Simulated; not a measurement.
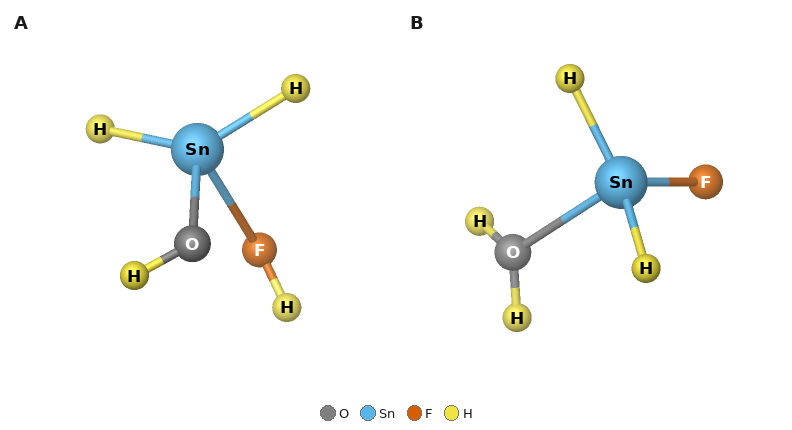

2 stationary structures of one formula. State: charge +1, singlet. Geometries: PBE0-D4/def2-TZVP. Electronic energies: RHF-CCSD(T) (frozen core)/def2-TZVPP, without zero-point energy. No frequency run is at hand to confirm each as a minimum. Each is one conformer, not always the lowest.

Question: Rank them by energy, lowest first.

Answer: B is lowest (Cs); A lies 72.1 kJ/mol above it (C1).

Cost: of two timed runs behind this (CCSD(T)/def2-TZVPP; inputs of 7 atoms), the shorter took 61 s of wall time and the longer 64 s, on 2 threads of Arm Neoverse V1. The hosts were shared, and the program was a development build.
